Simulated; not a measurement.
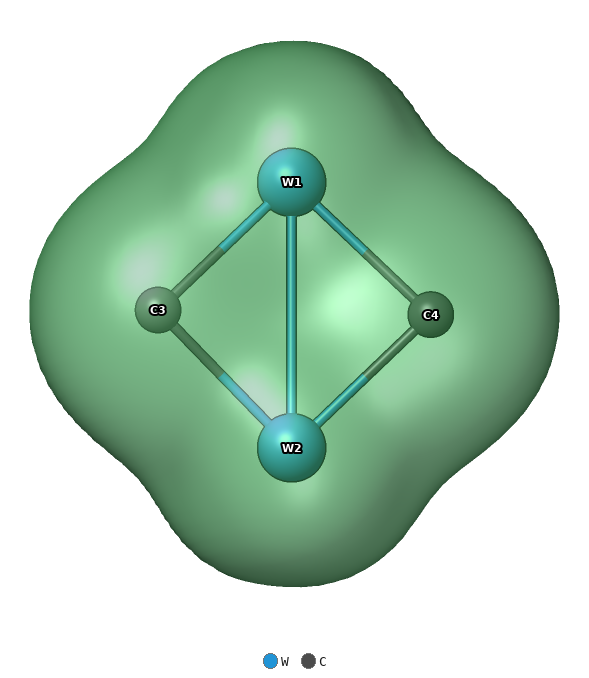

The picture shows: C2W2. Isosurface of the electron density at 0.1 e/Å³ (green), seen across its widest extent.

Geometry: PBE0-D4/def2-TZVP; core potentials replace the inner electrons of W.

Computed with RKS PBE0-D4/def2-TZVP.

> How is the density connected at this value?

At this value the surface is in one piece. It bridges the sampled C–W (1.86 Å) and W–W (2.57 Å) contacts, where the density stays above the isovalue. On the grid the lowest density along these lines, outside the cores, is 1.4 e/Å³ (C–W, 1.86 Å) and 0.64 e/Å³ (W–W, 2.57 Å).

Timing: a run of the PBE0-D4/def2-TZVP single point behind this (4 atoms in its input) took 1.9 s of wall time on 4 threads of Arm Neoverse V1. The host was shared with other jobs. The program was a development build.
